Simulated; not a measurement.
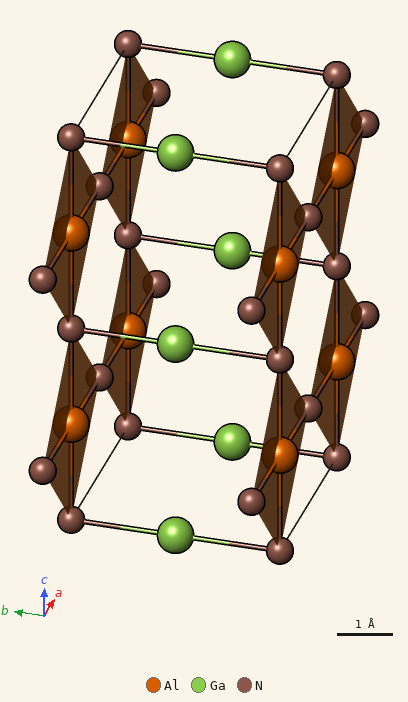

**Figure 1.** The structure (polyhedral view of the cell of the calculation, seen at an oblique angle; polyhedra are completed across the faces of the cell). An atom can appear more than once, as a periodic image.

## AlGaN2: single-point calculation

- system: AlGaN2 (Pmmm, 8 atoms in the cell)
- method: DFT PBE, scalar-relativistic, plane waves, PAW, no spin polarisation

The structure was made by a generator, so it may or may not be a known phase.

Input:
```yaml
crystal:
  lattice:
    - [-3.6265441154, 0.0, 0.0]
    - [0.0, 0.0, -4.0028842262]
    - [0.0, -8.0746796418, 0.0]
  atoms:
    - { symbol: Al, position: [1.0, 0.0, 0.75] }
    - { symbol: Al, position: [1.0, 0.0, 0.25] }
    - { symbol: Ga, position: [1.0, 0.5, 0.0] }
    - { symbol: Ga, position: [1.0, 0.5, 0.5] }
    - { symbol: "N", position: [0.5, 0.0, 0.75] }
    - { symbol: "N", position: [0.5, 0.0, 0.25] }
    - { symbol: "N", position: [1.0, 0.0, 0.0] }
    - { symbol: "N", position: [1.0, 0.0, 0.5] }
basis:
  ecutwfc: 420
kpoints:
  mp_grid: { grid: [6, 6, 4] }
hamiltonian:
  xc: pbe
scf:
  occupations: { method: gaussian, width: 0.2 }
  lower_state_search: "off"
output:
  forces: true
  stress: true
  eigenvalues: true
```

Launch command:
```bash
dft run input.yaml --threads 1 --pin off --max-ram 2560MiB --backend cpu --events-out ev --progress --plain --runs-dir out
```

Log:
```
Engine: dft, x86_64-unknown-linux-gnu
Pseudopotentials: kind: paw
Pseudopotential: Al, paw, valence charge 3, recommended cutoff 420 eV (normal), Al.paw
Pseudopotential: Ga, paw, valence charge 13, recommended cutoff 420 eV (normal), Ga.paw
Pseudopotential: N, paw, valence charge 5, recommended cutoff 420 eV (normal), N.paw
Functional definition: PBE
  parameter kappa = 0.804
  parameter beta = 0.06672455060314922
  exchange = pbe_x(kappa = kappa, mu = beta*pi^2/3)
  correlation = pbe_c(beta = beta)
Crystal: 8 atoms, lattice volume = 117.217 Å³
Basis set: ecut = 420 eV, 2271 PW (Γ), exchange–correlation on 50×54×108 points (8 copies of the dense FFT grid, shifted against one another)
Bands: 34, of which v1, the nominal top of the filled ones, is band 26 counted from 1 (25 counted from 0)
Symmetry: 16 space group operations
Space group: Pmmm (ITA 47), of the structure as read, at distance tolerance 4.9e-5 Å
k-points: 48 of 144
Non-local potential: Al, projectors of the file, l = 0: 2, l = 1: 2, l = 2: 1
Non-local potential: Ga, projectors of the file, l = 0: 2, l = 1: 2, l = 2: 3, l = 3: 1
Non-local potential: N, projectors of the file, l = 0: 2, l = 1: 2, l = 2: 1
PAW form: soft (Blöchl's): semilocal exchange-correlation on the pseudo side does not see the compensation charge
PAW one-centre angular grid: Al, 110 points (default); XC on 64 Gauss nodes
PAW one-centre angular grid: Ga, 590 points (default); XC on 64 Gauss nodes
PAW one-centre angular grid: N, 110 points (default); XC on 64 Gauss nodes
Initial density: superposition of atomic densities (neutral atoms: chi_scale 0, normalization atom), corrected by the library's trained network
Initial wavefunctions: pseudopotential atomic-orbital guess
Functional: x = pbe(κ = 0.804, μ = 0.2195149727645171), c = pbe(β = 0.06672455060314922)
SCF iter   1: F=—  HF=-10172.089899 eV  |F-HF|=—  |Δ(HF+E_count)|=         —  Δρ=1.72e-2  dr2=3.47e-1  ethr=1.77e-3  ⟨swp⟩=5.9  Hψ=6634  notcnv=0
preconditioner: auto → Kerker (q_TF=auto, 2.383 Å⁻¹)  [metal: Δε(μ)=0.025 eV  Ē_g=12.628 eV  σ=0.200 eV  W_gap=0.07  n_scr=30 (ndim 8)  ℏωp=24.7 eV  f_vac=0.000  D(μ)=3.80/eV (n_scr^D=30)]
SCF iter   2: F=—  HF=-10172.042879 eV  |F-HF|=—  |Δ(HF+E_count)|=   4.70e-2  Δρ=7.27e-3  dr2=7.65e-2  ethr=6.67e-4  ⟨swp⟩=1.0  Hψ=2016  notcnv=0
SCF iter   3: F=—  HF=-10172.027980 eV  |F-HF|=—  |Δ(HF+E_count)|=   1.49e-2  Δρ=1.46e-3  dr2=4.17e-3  ethr=1.47e-4  ⟨swp⟩=1.4  Hψ=1582  notcnv=0
SCF iter   4: F=—  HF=-10172.027657 eV  |F-HF|=—  |Δ(HF+E_count)|=   3.23e-4  Δρ=1.07e-3  dr2=1.16e-3  ethr=8.01e-6  ⟨swp⟩=2.0  Hψ=2686  notcnv=0
SCF iter   5: F=—  HF=-10172.026792 eV  |F-HF|=—  |Δ(HF+E_count)|=   8.65e-4  Δρ=3.25e-4  dr2=1.83e-4  ethr=2.22e-6  ⟨swp⟩=2.0  Hψ=2512  notcnv=0
SCF iter   6: F=—  HF=-10172.026863 eV  |F-HF|=—  |Δ(HF+E_count)|=   7.19e-5  Δρ=9.73e-5  dr2=1.98e-5  ethr=3.52e-7  ⟨swp⟩=2.4  Hψ=2435  notcnv=0
SCF iter   7: F=—  HF=-10172.027639 eV  |F-HF|=—  |Δ(HF+E_count)|=   7.76e-4  Δρ=2.87e-5  dr2=1.13e-6  ethr=3.80e-8  ⟨swp⟩=2.0  Hψ=2400  notcnv=0
SCF iter   8: F=-10172.027639 eV  HF=-10172.027639 eV  |F-HF|=2.63e-8  |Δ(HF+E_count)|=   2.75e-7  Δρ=6.62e-6  dr2=7.88e-8  ethr=1.92e-10  ⟨swp⟩=7.3  Hψ=7574  notcnv=0
SCF 1 converged in 8 iterations: F = -10172.027639 eV  dr2 = 7.88e-8
  greatest PAW one-centre occupation: 0.995 electrons in one spin orbital (limit 2), on the Ga atom at site 3 (counted from 0), in its partial waves of l = 2
```

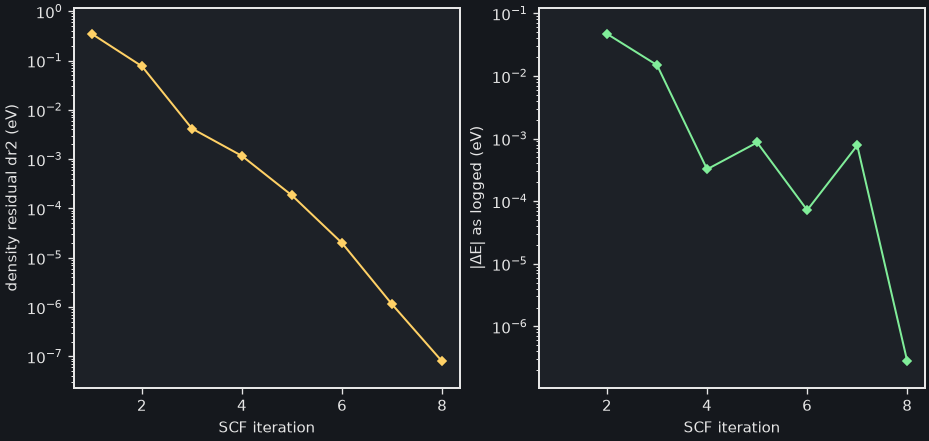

**Figure 2.** Convergence of the self-consistent field: density residual dr2 and size of the energy change against the SCF iteration. The residual falls at every step.

```
SCF converged after 8 iterations
Free energy (F): -10172.027639 eV
Harris-Foulkes:  -10172.027639 eV  (|F-HF|=2.63e-8)
Internal energy: -10171.940853 eV  (E = F + TS)
E sigma→0 (E₀):  -10171.984246 eV
Entropy (-TS):   -0.086786 eV (-10.848 meV/atom)
Fermi energy:    6.119649 eV
--- Per-component energies (eV) ---
  E_band       = -178.924555
  E_kinetic    = 787.445899
  E_local      = -5292.635307  (includes V_loc(G=0)·N_el)
  E_nonlocal   = 1053.029780
  E_hartree    = 2321.850266
  E_xc         = -453.648149
  E_vxc        = -472.893572  (∫ρ·V_xc dr)
  E_paw        = -5415.764028  (= ΣΔE_a)
  E_vpaw       = -897.573220  (= ΣTr[D̂ρ^β])
  E_aug_tail   = 0.000147  (compensation charges beyond the density's cutoff)
  E_ewald      = -3172.219461
  E_smearing   = -0.086786  (= −TS)
  E_closure    = 0.000000  (closes the sum)
  Σ components = -10172.027639   (vs F -10172.027639, Δ=0.00e0)
--- Forces (eV/Å), atoms counted from 1 ---
  atom   1  Al     0.00000000     0.00000000     0.00000000
  atom   2  Al     0.00000000     0.00000000     0.00000000
  atom   3  Ga     0.00000000     0.00000000    -0.00000000
  atom   4  Ga     0.00000000     0.00000000    -0.00000000
  atom   5  N      0.00000000     0.00000000     0.00000000
  atom   6  N      0.00000000     0.00000000     0.00000000
  atom   7  N      0.00000000    -0.00000000     0.00000000
  atom   8  N      0.00000000    -0.00000000     0.00000000
  max |Σ_I F_I| component: 1.89e-29 eV/Å
--- Stress (GPa, compression-positive) ---
        0.015121       0.000000       0.000000
        0.000000      -0.149199       0.000000
       -0.000000       0.000000       1.023799
  P = ⅓ Tr σ = 0.2966 GPa (2.966 kbar)
--- Band table (eV; the first three rows and the last of 48) ---
  k-point 0: bands = ["-10.3655", "-10.0966", "-9.0202", "-9.0011", "-8.9733", "-8.9679", "-8.9049", "-8.8955", "-8.8638", "-8.8632", "-8.3641", "-7.6748", "-7.4956", "-6.1824", "0.7742", "0.7904", "1.0904", "1.1998", "1.7985", "2.3506", "2.5232", "3.2296", "4.2474", "4.4306", "5.1139", "5.3585", "5.5224", "6.4613", "6.4928", "9.1324", "10.7314", "12.6571", "12.6651", "13.2096"]
  k-point 1: bands = ["-10.3279", "-10.1376", "-9.0174", "-9.0038", "-8.9725", "-8.9687", "-8.9035", "-8.8969", "-8.8638", "-8.8633", "-8.3251", "-7.9609", "-7.1189", "-6.3137", "0.8133", "0.8426", "1.0361", "1.1305", "1.8750", "2.3686", "2.4544", "3.0640", "4.4764", "4.5402", "5.0216", "5.3582", "5.4965", "6.2772", "6.8535", "8.6298", "11.2055", "12.7265", "12.7698", "13.1144"]
  k-point 2: bands = ["-10.2344", "-10.2344", "-9.0105", "-9.0105", "-8.9706", "-8.9706", "-8.9002", "-8.9002", "-8.8635", "-8.8635", "-8.1980", "-8.1980", "-6.6622", "-6.6622", "0.9172", "0.9172", "0.9781", "0.9781", "2.0884", "2.0884", "2.7307", "2.7307", "4.7892", "4.7892", "4.9441", "4.9441", "5.8668", "5.8668", "7.6934", "7.6934", "12.2642", "12.2642", "12.9079", "12.9079"]
  k-point 47: bands = ["-9.0659", "-9.0659", "-8.9842", "-8.9842", "-8.9801", "-8.9801", "-8.9420", "-8.9420", "-8.9129", "-8.9129", "-8.4251", "-8.4251", "-7.0203", "-7.0203", "-1.1932", "-1.1932", "-0.1567", "-0.1567", "2.9320", "2.9320", "3.6819", "3.6819", "3.9031", "3.9031", "5.6121", "5.6121", "6.4599", "6.4599", "7.5704", "7.5704", "9.7671", "9.7671", "12.4153", "12.4153"]
```

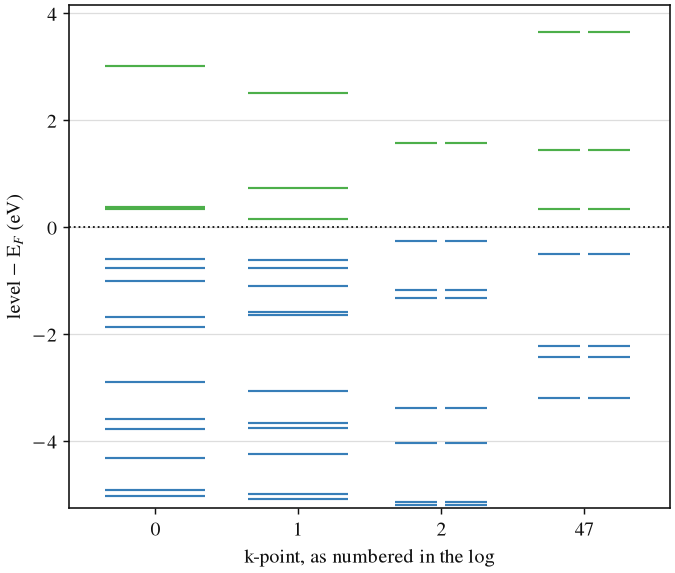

**Figure 3.** Kohn–Sham levels near the Fermi level (dotted) at the few k-points that the log prints; levels within 0.02 eV of each other stand side by side. The system is metallic on the full mesh.

Key numbers:

- outcome: converged
- space group (tolerance 0.01 Å): Pmmm (47)
- electrons treated: 52
- free energy: −10172.0276 eV
- Fermi energy: 6.120 eV
- gap on the k-point mesh: none (metallic)
- pressure: 0.30 GPa
- largest force (length of the vector): under 0.001 eV/Å
- hardware: 1 thread of Intel Xeon (Granite Rapids), 128 GiB of memory available, shared host
- wall time: 5.3 s
- peak memory: 0.49 GiB
